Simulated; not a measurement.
## F-AlN-H chair bilayer (AB) in a perpendicular field

Aim: how the F-AlN-H chair bilayer (AB) screens a field along its normal, and what the field does to its bands. A positive field points along +c.

Calculated with an electronic-structure code; plane-wave DFT, PBEsol-D3(BJ), built-in PAW.

## Step 1: The starting structure

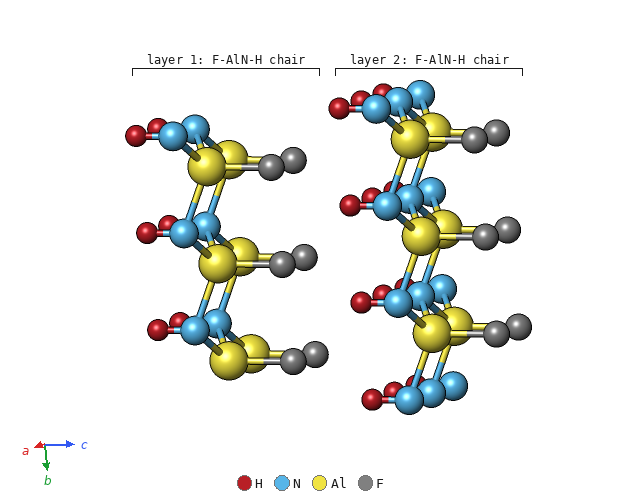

Start, viewed from the side, with the c axis across the page; hydrogen red, nitrogen blue, aluminium yellow, fluorine grey. 2×3×1 cells are drawn. Some periodic images of atoms are drawn too.

The cell holds 8 atoms: 2 H, 2 N, 2 Al and 2 F. Its edges and angles: a = 3.168 Å, b = 3.168 Å, c = 27.380 Å, α = 90.0°, β = 90.0°, γ = 120.0°. Regions: layer 1: F-AlN-H chair, 4 atoms (1 H, 1 N, 1 Al and 1 F); layer 2: F-AlN-H chair, 4 atoms (1 H, 1 N, 1 Al and 1 F). Vacuum lies along c.

## Step 2: Relaxation

The starting cell is a guess, so the in-plane lattice and the atoms are relaxed first, with the slab cut off from its images along the normal. The program lengthens the vector along the normal by itself, so c and the volume that it reports differ from the typed ones.

input.yaml reads:

```yaml
crystal:
  lattice:
    - [3.168, 0.0, 0.0]
    - [-1.584, 2.7435684792, 0.0]
    - [0.0, 0.0, 27.38]
  atoms:
    - { symbol: H, position: [0.6666666667, 0.3333333333, 0.3287070855] }
    - { symbol: "N", position: [0.6666666667, 0.3333333333, 0.3659605551] }
    - { symbol: Al, position: [0.3333333333, 0.6666666667, 0.3893352812] }
    - { symbol: F, position: [0.3333333333, 0.6666666667, 0.4543462381] }
    - { symbol: H, position: [0.0, 0.0, 0.5456537619] }
    - { symbol: "N", position: [0.0, 0.0, 0.5829072316] }
    - { symbol: Al, position: [0.6666666667, 0.3333333333, 0.6062819576] }
    - { symbol: F, position: [0.6666666667, 0.3333333333, 0.6712929145] }
  periodic: [true, true, false]
kpoints:
  mp_grid: { grid: [12, 12, 1] }
hamiltonian:
  xc: pbesol
  dispersion: d3bj
scf:
  occupations: { method: fermi_dirac, width: 0.05 }
  convergence: { dr2_threshold: 1.0e-09 }
relax:
  f_tol: 0.004
  max_steps: 90
  cell: {}
output:
  write_potential: true
  write_density: true
  volumetric_format: npy
```

The run is started by

```bash
> dft run input.yaml --threads 2 --pin off --max-ram 3072MiB --backend cpu --events-out ev --progress --plain --runs-dir out
```

Numbers of over 12 decimals in the logs are rounded to 6 here.

What it wrote:

```text
Warning: crystal.periodic: the lattice vector that does not repeat stood 0.000° off the slab's normal, 27.380 Å along it as the deck builds it. The run solves the slab on a vector along the normal, 42.560 Å long, with every atom where it was (on the deck's vector they left 18.00 Å outside them, and the widest stretch free of ions among them is 2.50 Å). A fractional position that the run reports is one of the run's ce [...]
Warning: relax.cell: scf.convergence.dr2_threshold = 1e-9 eV is looser than the 2.13001392008e-10 eV advised for a relaxation that steers and ends on the stress (1e-10 eV for each atom of the cell: 8, times the square of relax.cell.stress_2d_tol = 0.05 N/m over 19.4 Å (the atoms' height at the walk's start and 5 Å past either face), 2.580e-2 GPa, over a crystal's default 0.05). What an SCF threshold leaves in a stress goes as its square root, and in the free energy as the threshold itself, and one threshold admits the most on a small cell: [figures from the program's tests cut] Set scf.convergence.dr2_threshold to 2.13001392008e-10 eV or tighter. [rest of the remark cut]
crystal.periodic: the lattice vector that does not repeat stood 0.000° off the slab's normal, 27.380 Å along it as the deck builds it. The run solves the slab on a vector along the normal, 42.560 Å long, with every atom where it was (on the deck's vector they left 18.00 Å outside them, and the widest stretch free of ions among them is 2.50 Å). A fractional position that the run reports is one of the run's cell, which [...]
Engine: dft, aarch64-unknown-linux-gnu
Pseudopotentials: kind: paw
Pseudopotential: H, paw, valence charge 1, recommended cutoff 420 eV (normal), H.paw
Pseudopotential: N, paw, valence charge 5, recommended cutoff 420 eV (normal), N.paw
Pseudopotential: Al, paw, valence charge 3, recommended cutoff 420 eV (normal), Al.paw
Pseudopotential: F, paw, valence charge 7, recommended cutoff 420 eV (normal), F.paw
Functional definition: PBEsol
  exchange = pbesol_x
  correlation = pbesol_c
Crystal: 8 atoms, lattice volume = 369.916 Å³
Basis set: ecut = 420 eV, 7187 PW (Γ), exchange–correlation on 48×48×576 points (8 copies of the dense FFT grid, shifted against one another)
Bands: 24, of which v1, the nominal top of the filled ones, is band 16 counted from 1 (15 counted from 0)
Symmetry: 6 space group operations
Space group: P3m1 (ITA 156), of the structure as read, at distance tolerance 7.2e-5 Å
k-points: 19 of 144 (time reversal used)
Non-local potential: H, projectors of the file, l = 0: 2, l = 1: 1
Non-local potential: N, projectors of the file, l = 0: 2, l = 1: 2, l = 2: 1
Non-local potential: Al, projectors of the file, l = 0: 2, l = 1: 2, l = 2: 1
Non-local potential: F, projectors of the file, l = 0: 2, l = 1: 2, l = 2: 1
PAW form: soft (Blöchl's): semilocal exchange-correlation on the pseudo side does not see the compensation charge
PAW frozen core: N, regenerated for the run's functional, and the local potential with it (the file was generated under x = pbe(κ = 0.804, μ = 0.219515), c = pbe(β = 0.066725))
PAW frozen core: Al, regenerated for the run's functional, and the local potential with it (the file was generated under x = pbe(κ = 0.804, μ = 0.219515), c = pbe(β = 0.066725))
PAW frozen core: F, regenerated for the run's functional, and the local potential with it (the file was generated under x = pbe(κ = 0.804, μ = 0.219515), c = pbe(β = 0.066725))
PAW one-centre angular grid: H, 110 points (default); XC on 64 Gauss nodes
PAW one-centre angular grid: N, 110 points (default); XC on 64 Gauss nodes
PAW one-centre angular grid: Al, 110 points (default); XC on 64 Gauss nodes
PAW one-centre angular grid: F, 110 points (default); XC on 64 Gauss nodes
Initial density: superposition of atomic densities (neutral atoms: chi_scale 0, normalization atom), corrected by the library's trained network
Initial wavefunctions: pseudopotential atomic-orbital guess
Functional: x = pbesol(κ = 0.804, μ = 0.123457), c = pbesol(β = 0.046)
SCF iter   1: F=—  HF=-3445.571757 eV  |F-HF|=—  |Δ(HF+E_count)|=         —  Δρ=5.22e-3  dr2=8.54e-1  ethr=1.77e-3  ⟨swp⟩=13.5  Hψ=3830  notcnv=0  defer=15
preconditioner: auto → Resta (q_TF=auto, 1.814 Å⁻¹)  ε∞=1.8  [insulator: Δε(μ)=0.551 eV  Ē_g=11.762 eV  σ=0.050 eV  W_gap=0.98  n_scr=24 (ndim 8)  ℏωp=10.6 eV  f_vac=0.721  D(μ)=0.01/eV (n_scr^D=0)  ε∞_Penn≈1.8  vacuum switching on, ρ_ref=1.0e-2 e/Å³]
SCF iter   2: F=—  HF=-3449.659105 eV  |F-HF|=—  |Δ(HF+E_count)|=    4.09e0  Δρ=1.12e-1  dr2=8.04e2  ethr=1.77e-3  ⟨swp⟩=3.7  Hψ=993  notcnv=0  defer=39  recentre
preconditioner: auto → LDOS  [metal: Δε(μ)=0.045 eV  Ē_g=9.059 eV  σ=0.050 eV  W_gap=0.22  n_scr=24 (ndim 8)  ℏωp=10.2 eV  f_vac=0.724  D(μ)=5.42/eV (n_scr^D=22)  β→1.0]
SCF iter   3: F=—  HF=-3445.558307 eV  |F-HF|=—  |Δ(HF+E_count)|=    4.10e0  Δρ=4.36e-3  dr2=8.37e-1  ethr=1.77e-3  ⟨swp⟩=3.5  Hψ=1038  notcnv=0  defer=12
SCF iter   4: F=—  HF=-3445.523487 eV  |F-HF|=—  |Δ(HF+E_count)|=   3.48e-2  Δρ=3.69e-3  dr2=7.28e-1  ethr=1.77e-3  ⟨swp⟩=1.9  Hψ=683  notcnv=0  defer=25
SCF iter   5: F=—  HF=-3445.476195 eV  |F-HF|=—  |Δ(HF+E_count)|=   4.73e-2  Δρ=2.59e-3  dr2=2.72e-1  ethr=1.77e-3  ⟨swp⟩=2.3  Hψ=670  notcnv=0  defer=27
SCF iter   6: F=—  HF=-3445.470543 eV  |F-HF|=—  |Δ(HF+E_count)|=   5.65e-3  Δρ=3.70e-3  dr2=6.96e-1  ethr=8.52e-4  ⟨swp⟩=3.2  Hψ=827  notcnv=0  defer=45  recentre
SCF iter   7: F=—  HF=-3445.464097 eV  |F-HF|=—  |Δ(HF+E_count)|=   6.45e-3  Δρ=1.94e-3  dr2=1.13e-1  ethr=8.52e-4  ⟨swp⟩=2.5  Hψ=618  notcnv=0  defer=42
SCF iter   8: F=—  HF=-3445.467876 eV  |F-HF|=—  |Δ(HF+E_count)|=   3.78e-3  Δρ=2.93e-3  dr2=3.37e-1  ethr=3.53e-4  ⟨swp⟩=2.5  Hψ=721  notcnv=0  defer=43  recentre
SCF iter   9: F=—  HF=-3445.471490 eV  |F-HF|=—  |Δ(HF+E_count)|=   3.61e-3  Δρ=3.65e-3  dr2=6.26e-1  ethr=3.53e-4  ⟨swp⟩=2.3  Hψ=520  notcnv=0  defer=43
SCF iter  10: F=—  HF=-3445.471259 eV  |F-HF|=—  |Δ(HF+E_count)|=   2.31e-4  Δρ=3.50e-3  dr2=5.87e-1  ethr=3.53e-4  ⟨swp⟩=2.3  Hψ=514  notcnv=0  defer=45
SCF iter  11: F=—  HF=-3445.466615 eV  |F-HF|=—  |Δ(HF+E_count)|=   4.64e-3  Δρ=2.24e-3  dr2=2.18e-1  ethr=3.53e-4  ⟨swp⟩=1.9  Hψ=475  notcnv=0  defer=45
SCF iter  12: F=—  HF=-3445.464767 eV  |F-HF|=—  |Δ(HF+E_count)|=   1.85e-3  Δρ=1.58e-3  dr2=1.03e-1  ethr=3.53e-4  ⟨swp⟩=1.8  Hψ=517  notcnv=0  defer=46
SCF iter  13: F=—  HF=-3445.463501 eV  |F-HF|=—  |Δ(HF+E_count)|=   1.27e-3  Δρ=9.68e-4  dr2=4.42e-2  ethr=3.22e-4  ⟨swp⟩=1.9  Hψ=589  notcnv=0  defer=45
[...]
relax step   6: F+E_penalty+E_count = -3446.01485979 eV  Δ(F+E_penalty+E_count) = +5.990e-5 eV  max|allowed force component| = 7.330e-3 eV/Å  Δτ_max = 0.0110 Å  P = -0.007 N/m  Ω = 360.205 Å³  energy of the carried Pulay correction = +9.354e-3 eV  fix = [c, alpha, beta]  reactions: c -0.000 N/m  (10 SCF iters, accepted)
relax step   7: F+E_penalty+E_count = -3446.01493061 eV  Δ(F+E_penalty+E_count) = -7.082e-5 eV  max|allowed force component| = 1.951e-3 eV/Å  Δτ_max = 0.0043 Å  P = -0.000 N/m  Ω = 360.163 Å³  energy of the carried Pulay correction = +9.395e-3 eV  fix = [c, alpha, beta]  reactions: c -0.000 N/m  (9 SCF iters, accepted)
relax step   8: F+E_penalty+E_count = -3446.00732956 eV  Δ(F+E_penalty+E_count) = +7.601e-3 eV  max|allowed force component| = 2.045e-3 eV/Å  Δτ_max = 0.0000 Å  P = -0.220 N/m  Ω = 360.163 Å³  fix = [c, alpha, beta]  reactions: c -0.000 N/m  stress off target by 2.20e-1 N/m on what of the cell is left free  SCF on the basis re-selected at this cell (its energy is not comparable with the rows above)  (8 SCF iters)
relax step   9: F+E_penalty+E_count = -3446.00781004 eV  Δ(F+E_penalty+E_count) = -4.805e-4 eV  max|allowed force component| = 3.902e-3 eV/Å  Δτ_max = 0.0021 Å  P = -0.081 N/m  Ω = 359.751 Å³  energy of the carried Pulay correction = +3.901e-4 eV  fix = [c, alpha, beta]  reactions: c -0.000 N/m  (9 SCF iters, accepted)
relax step  10: F+E_penalty+E_count = -3446.00802136 eV  Δ(F+E_penalty+E_count) = -2.113e-4 eV  max|allowed force component| = 1.247e-3 eV/Å  Δτ_max = 0.0003 Å  P = -0.003 N/m  Ω = 359.541 Å³  energy of the carried Pulay correction = +5.885e-4 eV  fix = [c, alpha, beta]  reactions: c -0.000 N/m  (8 SCF iters, accepted)
iter 1 solved again at ethr=5.88e-7 eV; its pass at ethr=3.10e-3 eV (dr2=1.88e-4 eV) is discarded
SCF iter   1: F=—  HF=-3446.007577 eV  |F-HF|=—  |Δ(HF+E_count)|=         —  Δρ=8.59e-6  dr2=6.39e-8  ethr=5.88e-7  ⟨swp⟩=5.0  Hψ=6071  notcnv=0
eigensolver tolerance schedule: the retry pair's looser diagonalisation over-reported the residual by 2945.41 of it (diagonalisation noise at 1.27 of the residual, at the tolerance the schedule requests for it); recorded, not acted on — ethr = c·dr2/N_el stays at c = 1.0e-1
preconditioner: auto → LDOS  [insulator: Δε(μ)=0.263 eV  Ē_g=11.926 eV  σ=0.050 eV  W_gap=0.56  n_scr=24 (ndim 8)  ℏωp=10.7 eV  f_vac=0.740  D(μ)=1.50/eV (n_scr^D=10)  ε∞_Penn≈1.8  β→1.0]
SCF iter   2: F=—  HF=-3446.007453 eV  |F-HF|=—  |Δ(HF+E_count)|=   1.24e-4  Δρ=6.61e-6  dr2=9.65e-8  ethr=2.00e-10  ⟨swp⟩=5.0  Hψ=1516  notcnv=0
SCF iter   3: F=—  HF=-3446.007453 eV  |F-HF|=—  |Δ(HF+E_count)|=  2.69e-10  Δρ=3.13e-6  dr2=1.85e-8  ethr=2.00e-10  ⟨swp⟩=2.1  Hψ=704  notcnv=0
SCF iter   4: F=—  HF=-3446.007453 eV  |F-HF|=—  |Δ(HF+E_count)|=   8.99e-9  Δρ=1.84e-6  dr2=5.71e-9  ethr=5.79e-11  ⟨swp⟩=3.1  Hψ=799  notcnv=0
SCF iter   5: F=—  HF=-3446.007453 eV  |F-HF|=—  |Δ(HF+E_count)|=  2.88e-10  Δρ=4.49e-7  dr2=1.09e-9  ethr=1.78e-11  ⟨swp⟩=2.4  Hψ=772  notcnv=0
SCF iter   6: F=-3446.007453 eV  HF=-3446.007453 eV  |F-HF|=9.46e-11  |Δ(HF+E_count)|=  3.37e-11  Δρ=7.81e-8  dr2=3.84e-11  ethr=3.13e-12  ⟨swp⟩=16.0  Hψ=3714  notcnv=0
SCF 11 converged in 6 iterations: F = -3446.007453 eV  dr2 = 3.84e-11
relax step  11: F+E_penalty+E_count = -3446.00745341 eV  Δ(F+E_penalty+E_count) = +5.679e-4 eV  max|allowed force component| = 1.233e-3 eV/Å  Δτ_max = 0.0000 Å  P = -0.011 N/m  Ω = 359.541 Å³  fix = [c, alpha, beta]  reactions: c -0.000 N/m  stress off target by 1.06e-2 N/m on what of the cell is left free  SCF on the basis re-selected at this cell (its energy is not comparable with the rows above)  (6 SCF iters)
basis re-selected at this cell: Δ(F+E_penalty+E_count) = +5.679e-4 eV, ΔP = -0.008 N/m vs the last step (what re-selecting the basis moved, of the pressure what is left beyond the Pulay correction that the steps carried, after the strain that the cell walked since its last selection, with what the two solves' SCF thresholds leave and, on support functions, any second-order correction that the steps lacked; it is no m [...]
WARN: The output density's exchange-correlation potential varies sharply where the density is thin. Do not read a vacuum level from v_tot or v_xc, or from such a field of the output density. On a cell that repeats whose density bears no net charge and no dipole along the vacuum's axis use v_es (v_loc + v_h of the components); under efield.dipole_correction with no amplitude use v_es + v_field, which holds any externa [...]
SCF converged after 6 iterations
Free energy (F): -3446.007453 eV
Harris-Foulkes:  -3446.007453 eV  (|F-HF|=9.46e-11)
Internal energy: -3445.994486 eV  (E = F + TS)
E sigma→0 (E₀):  -3446.000970 eV
Entropy (-TS):   -0.012968 eV (-1.621 meV/atom)
Fermi energy:    -6.737815 eV
--- Per-component energies (eV) ---
  E_band       = -468.612108
  E_kinetic    = 755.625128
  E_local      = -83085.406301  (includes V_loc(G=0)·N_el)
  E_nonlocal   = 262.468559
  E_hartree    = 41107.843743
  E_xc         = -373.545729
  E_vxc        = -436.866182  (∫ρ·V_xc dr)
  E_paw        = -1544.347119  (= ΣΔE_a)
  E_vpaw       = -180.121850  (= ΣTr[D̂ρ^β])
  E_aug_tail   = 0.001806  (compensation charges beyond the density's cutoff)
  E_ewald      = 39431.744781
  E_disp       = -0.558716  (pairwise vdW)
  E_core_change = 0.179361  (= ΣΔE_core)
  E_smearing   = -0.012968  (= −TS)
  E_closure    = 0.000000  (closes the sum)
  Σ components = -3446.007453   (vs F -3446.007453, Δ=0.00e0)
--- Forces (eV/Å), atoms counted from 1 ---
  atom   1  H      0.00000000    -0.00000000    -0.00001173
  atom   2  N     -0.00000000     0.00000000    -0.00004045
  atom   3  Al     0.00000000    -0.00000000    -0.00005200
  atom   4  F     -0.00000000     0.00000000    -0.00010976
  atom   5  H     -0.00000000    -0.00000000     0.00006671
  atom   6  N     -0.00000000     0.00000000     0.00086862
  atom   7  Al     0.00000000    -0.00000000    -0.00124523
  atom   8  F     -0.00000000     0.00000000     0.00042722
  max |Σ_I F_I| component: 9.66e-5 eV/Å
--- 2D stress c σ (N/m, compression-positive) ---
       -0.010641       0.000000      -0.000000
        0.000000      -0.010641      -0.000000
       -0.000000      -0.000000      -0.000000
  P = ½ c Tr σ = -0.0106 N/m
--- Band table (eV; the first three rows and the last of 19) ---
  k-point 0: bands = [... 12 lower, -7.1018, -7.1018, -7.0077, -6.7509, -6.7509, -5.1026, -4.3335, -3.5532, ... 4 higher]
  k-point 1: bands = [... 12 lower, -7.3471, -7.1646, -6.9422, -6.8117, -6.7676, -4.8971, -4.1526, -3.3923, ... 4 higher]
  k-point 2: bands = [... 12 lower, -7.9978, -7.3288, -7.2189, -6.8141, -6.3437, -4.3859, -3.6740, -3.0656, ... 4 higher]
  k-point 18: bands = [... 12 lower, -9.9912, -8.2485, -7.6872, -7.6020, -2.5229, -2.0449, -1.7605, -0.8560, ... 4 higher]
  the weakly bound empty levels are not read free of the cell's end (no_gap_told)
--- Relaxed structure (9 steps of the walk, 9 accepted, 2 SCFs on fresh bases) ---
  F+E_penalty+E_count = -3446.00745341 eV   max|allowed force component| = 1.233e-3 eV/Å   (the final SCF, on the basis selected at the relaxed cell)
  cell:  # Å, volume = 359.5410 Å³
    - [3.123260, 0.0, 0]
    - [-1.561630, 2.704822, 0]
    - [0, 0, 42.55999999604]
  atoms:
    - { symbol: H, position: [0.666667, 0.333333, 0.222458] }
    - { symbol: N, position: [0.666667, 0.333333, 0.246732] }
    - { symbol: Al, position: [0.333333, 0.666667, 0.261374] }
    - { symbol: F, position: [0.333333, 0.666667, 0.300058] }
    - { symbol: H, position: [-3.962750822432811e-17, -1.85037170760089e-17, 0.341455] }
    - { symbol: N, position: [-3.92303218243156e-17, -1.85037170760089e-17, 0.365651] }
    - { symbol: Al, position: [0.666667, 0.333333, 0.380680] }
    - { symbol: F, position: [0.666667, 0.333333, 0.419187] }
```

The job ended after 2.1 min (2 threads of Arm Neoverse V2, shared host; peak memory 0.59 GiB).

Relaxation path:

```tsv
step	energy less that of the first step (eV)	largest force component (eV/Å)	volume (Å³)
1	0.0000	2.8247	369.92
2	-0.3469	1.8525	365.74
3	-0.5122	0.9130	359.68
4	-0.5520	0.1576	359.98
5	-0.5532	0.0251	360.13
6	-0.5531	0.0073	360.20
7	-0.5532	0.0020	360.16
8*	-0.5456	0.0020	360.16
9	-0.5460	0.0039	359.75
10	-0.5463	0.0012	359.54
11*	-0.5457	0.0012	359.54
```

Relaxation steps marked * repeat the geometry before them on a plane-wave basis chosen anew for their cell, so energy and pressure can jump there.

Forces are held to the 6 operations that the run works with; a distortion that breaks them can't arise in this run.

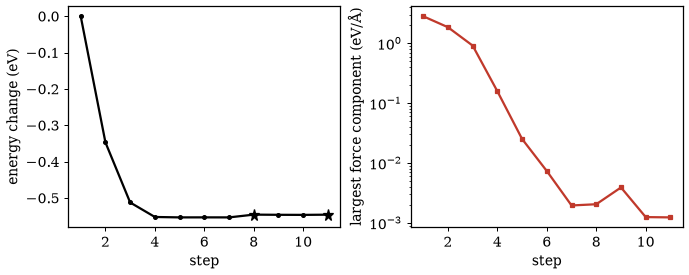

Energy and largest force along the relaxation. Stars mark steps on a basis chosen anew.

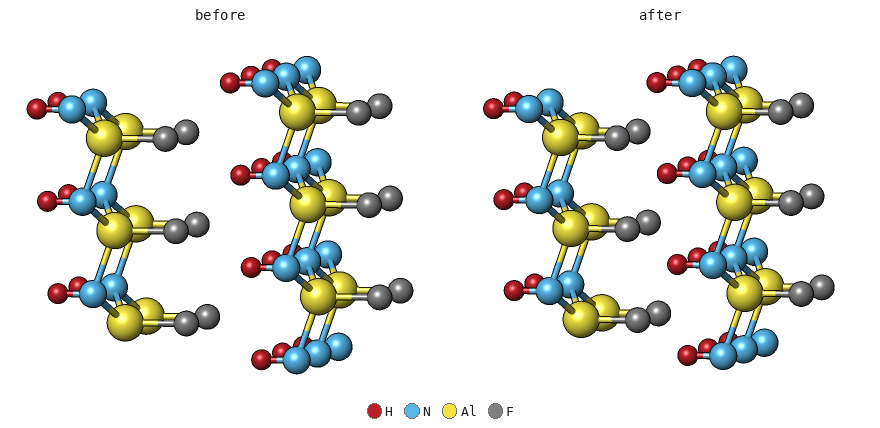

Before and after, at one scale.

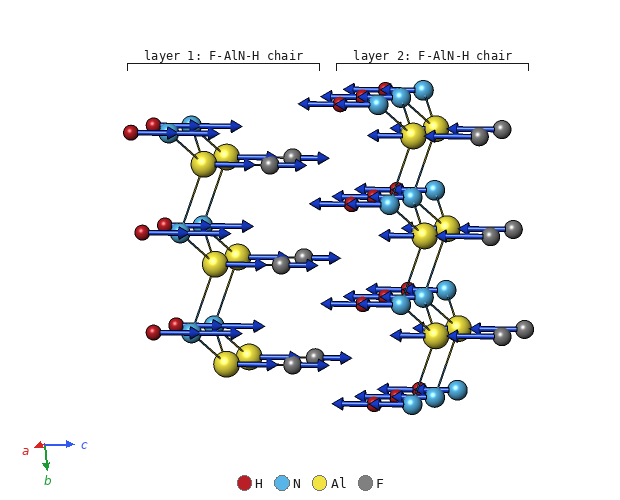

Displacements in the relaxation, exaggerated, measured against the changing cell; the longest in the cell stands for 0.54 Å. 2×3×1 cells are drawn. Some periodic images of atoms are drawn too.

```tsv
cell as run	before	after	change
a (Å)	3.168	3.123	-1.4 %
b (Å)	3.168	3.123	-1.4 %
```

The atoms that moved most (Å, along periodic axes as changes of fractional coordinates times the final cell, across vacuum about the mean position):

```tsv
atom	dx	dy	dz	length
F8	0.000	0.000	-0.539	0.539
N2	0.000	0.000	0.481	0.481
H1	0.000	0.000	0.468	0.468
Al3	0.000	0.000	0.464	0.464
H5	0.000	0.000	-0.408	0.408
Al7	0.000	0.000	-0.398	0.398
N6	0.000	0.000	-0.398	0.398
F4	0.000	0.000	0.330	0.330
```

Numbers from this step:

```yaml
energy_at_zero_smearing: -3446.0010 eV
```

The lattice constant a goes from 3.168 to 3.123 Å.

[end of part 1 of 3]

[Logs are printed without paths, hosts, clocks, repeated set-up lines and the standing remarks that a program may print on its own settings, such as how far it seeks lower states.]

[Hosts, paths, dates, database ids (printed as entryN), source tags and the programs' standing remarks are cut or masked in the printed files.]

[Maps of the electrostatic potential energy from the program leave out the sawtooth potential of an applied field or a dipole correction, so their vacuum need not be flat; planar profiles and work functions include it.]
